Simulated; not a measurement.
# SiH2: geometry relaxation

The run: geometry relaxation of SiH2. Method and program: PBE0/def2-SVP, RKS.

Figures and captions count atoms from 1; the log counts them from 0 in places.

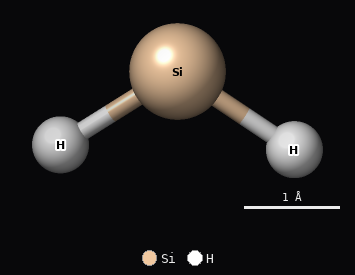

Fig. 1: The structure as given in the input (ball-and-stick view, seen at a tilt). Bond lengths as drawn: H–Si 1.49 Å.

The input:
```yaml
basis:
  gaussian:
    orbitals: def2-SVP
crystal:
  periodic: [false, false, false]
  atoms:
    - {symbol: Si, position_ang: [0.886400, -0.913500, 0.807600]}
    - {symbol: H, position_ang: [1.531500, -1.544100, -0.375100]}
    - {symbol: H, position_ang: [0.360000, -1.921200, 1.765400]}
hamiltonian:
  xc: {name: PBE0}
relax: {}
```

Run on 1 thread of Intel Xeon @ 2.50GHz (Skylake/Cascade Lake), 32 GiB of memory available, shared host.

Launch command:
```bash
dft run job.yaml --threads 1 --pin off --max-ram 3480MiB --events-out events.jsonl --progress --plain --runs-dir runs
```

What the program printed:
```
The last accepted step is kept in runs//last_step.txt (removed where the run ends without a failure and the disk answers)
Functional definition: PBE0
  name "PBE0"
  parameter a = 0.25
  parameter kappa = 0.804
  parameter beta = 0.06672455060314922
  exchange = (1 - a)*pbe_x(kappa = kappa, mu = beta*pi^2/3) + a*exact_x
  correlation = pbe_c(beta = beta)
281 factors; integrals over basis functions are off by at most 1.4e-4 eV
mean field evaluation 1: about -7901.3213 eV, gradient 6.1e0 eV
mean field evaluation 2: about -7901.4699 eV, gradient 1.3e0 eV
mean field evaluation 4: about -7901.4771 eV, gradient 2.1e-1 eV
mean field evaluation 8: about -7901.4773 eV, gradient 6.2e-4 eV
mean field -7901.47727575 eV, -290.3739340703 hartree, gradient 4.8e-5 eV, S^2 0.000000; 0 other end points of the search recorded, 0 dependent functions left out
the calculation of the forces begins
reference -7901.47729477 eV, -290.3739347693 hartree; 8, 8 occupied and 20, 20 virtual orbitals, 281 factors
relax step   1: F+E_penalty+E_count = -7901.47727575 eV  Δ(F+E_penalty+E_count) = +0.000e0 eV  max|allowed force component| = 2.413e0 eV/Å  Δτ_max = 0.0000 Å  (20 SCF iters, accepted)
these checks for a lower state are left out or cut short: starts, cluster_reference, orbital_swaps, neighbouring_geometries, increment
281 factors; integrals over basis functions are off by at most 1.8e-4 eV
mean field evaluation 16: about -7901.7700 eV, gradient 7.2e-5 eV
mean field -7901.76997487 eV, -290.3846905645 hartree, gradient 7.2e-5 eV, S^2 0.000000; 0 other end points of the search recorded, 0 dependent functions left out
the calculation of the forces begins
reference -7901.76999352 eV, -290.3846912497 hartree; 8, 8 occupied and 20, 20 virtual orbitals, 281 factors
relax step   2: F+E_penalty+E_count = -7901.76997487 eV  Δ(F+E_penalty+E_count) = -2.927e-1 eV  max|allowed force component| = 6.650e-1 eV/Å  Δτ_max = 0.1961 Å  (20 SCF iters, accepted)
these checks for a lower state are left out or cut short: starts, cluster_reference, orbital_swaps, neighbouring_geometries, increment
281 factors; integrals over basis functions are off by at most 1.6e-4 eV
mean field -7901.78479388 eV, -290.3852351528 hartree, gradient 2.1e-5 eV, S^2 0.000000; 0 other end points of the search recorded, 0 dependent functions left out
the calculation of the forces begins
reference -7901.78481253 eV, -290.3852358384 hartree; 8, 8 occupied and 20, 20 virtual orbitals, 281 factors
relax step   3: F+E_penalty+E_count = -7901.78479388 eV  Δ(F+E_penalty+E_count) = -1.482e-2 eV  max|allowed force component| = 4.843e-2 eV/Å  Δτ_max = 0.0356 Å  (20 SCF iters, accepted)
these checks for a lower state are left out or cut short: starts, cluster_reference, orbital_swaps, neighbouring_geometries, increment
281 factors; integrals over basis functions are off by at most 1.6e-4 eV
mean field -7901.78514438 eV, -290.3852480337 hartree, gradient 7.1e-5 eV, S^2 0.000000; 0 other end points of the search recorded, 0 dependent functions left out
the calculation of the forces begins
reference -7901.78516301 eV, -290.3852487183 hartree; 8, 8 occupied and 20, 20 virtual orbitals, 281 factors
relax step   4: F+E_penalty+E_count = -7901.78514438 eV  Δ(F+E_penalty+E_count) = -3.505e-4 eV  max|allowed force component| = 4.733e-3 eV/Å  Δτ_max = 0.0075 Å  (16 SCF iters, accepted)
281 factors; integrals over basis functions are off by at most 1.6e-4 eV
mean field evaluation 32: about -7901.7452 eV, gradient 2.9e0 eV
```

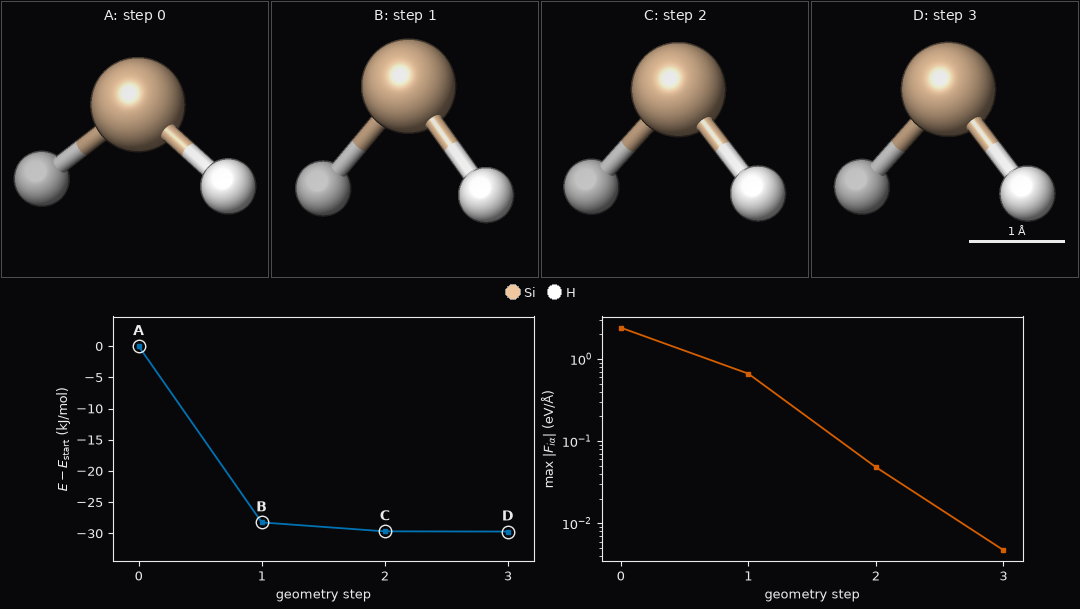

Fig. 2: Frames of the relaxation (ball-and-stick view, seen at a tilt) above the curves, on which the letters mark them (the first geometry is step 0 here and step 1 in the log).

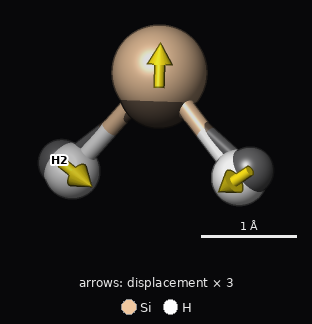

Fig. 3: Start (faint) and end (solid) with the displacements as yellow arrows, magnified 3 times (ball-and-stick view, seen at a tilt). The two geometries are laid on each other by the best rigid fit. After 3 geometry steps the energy has fallen by 29.7 kJ/mol. Largest force component: 2.4 eV/Å at the start, 0.0047 eV/Å at the end. The largest moves after the best rigid fit, 0.16 Å, are those of Si1, H2 and H3. By element the largest moves are Si 0.16 Å, H 0.16 Å. Among the contacts that change: Si1–H2 1.487 → 1.534 Å. Among the angles that change: H2–Si1–H3 112.2° → 91.2°. (Atoms are counted from 1 in the order of the input.)

```
mean field -7901.78514438 eV, -290.3852480337 hartree, gradient 7.1e-5 eV, S^2 0.000000; 1 other end points of the search recorded, 0 dependent functions left out
the calculation of the forces begins
reference -7901.78516301 eV, -290.3852487183 hartree; 8, 8 occupied and 20, 20 virtual orbitals, 281 factors
Total energy: -7901.78516301 eV, -290.3852487183 hartree
Atom 0 at     0.874930    -0.752754     0.829344 Å, force    -0.000366     0.004733     0.000692 eV/Å
Atom 1 at     1.471482    -1.645480    -0.265832 Å, force     0.001401    -0.001999    -0.002572 eV/Å
Atom 2 at     0.431488    -1.980566     1.634388 Å, force    -0.001035    -0.002734     0.001880 eV/Å
Dipole moment:     0.005371    -0.074373    -0.010177 e Å
```

Trajectory as extended XYZ (Å, eV, eV/Å), 4 frames, from step=1 to step=4:
```
3
Properties=species:S:1:pos:R:3:forces:R:3 step=1 energy=-7901.47728
Si    0.8864   -0.9135    0.8076   -0.1678   2.4130   0.3183
H     1.5315   -1.5441   -0.3751    0.1018  -1.1958  -0.1919
H     0.3600   -1.9212    1.7654    0.0660  -1.2172  -0.1265
3
Properties=species:S:1:pos:R:3:forces:R:3 step=2 energy=-7901.76998
Si    0.8725   -0.7196    0.8340    0.0497  -0.6650  -0.0941
H     1.4642   -1.6648   -0.2527   -0.0707   0.3195   0.1307
H     0.4412   -1.9943    1.6166    0.0209   0.3454  -0.0366
3
Properties=species:S:1:pos:R:3:forces:R:3 step=3 energy=-7901.78479
Si    0.8751   -0.7548    0.8291    0.0019  -0.0253  -0.0036
H     1.4750   -1.6433   -0.2722   -0.0265   0.0045   0.0484
H     0.4279   -1.9807    1.6410    0.0245   0.0208  -0.0448
3
Properties=species:S:1:pos:R:3:forces:R:3 step=4 energy=-7901.78514
Si    0.8749   -0.7528    0.8293   -0.0004   0.0047   0.0007
H     1.4715   -1.6455   -0.2658    0.0014  -0.0020  -0.0026
H     0.4315   -1.9806    1.6344   -0.0010  -0.0027   0.0019
```

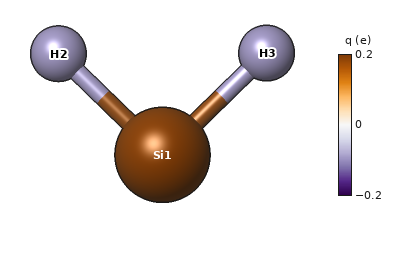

Fig. 4: Mulliken charges, as the colour of each atom (ball-and-stick view, seen on its broad side; atoms are numbered from 1 in the order of the input). By element: Si +0.19 and H −0.10 e.

Results in brief:

| quantity | value |
| --- | --- |
| outcome | converged |
| total energy | −290.385249 hartree |
| basis functions | 28 |
| largest force | 0.005 eV/Å |
| SCF solution under orbital rotations | stable |
| dipole moment | 0.36 D |
| wall time | 1.8 s |
| peak memory | 0.096 GiB |
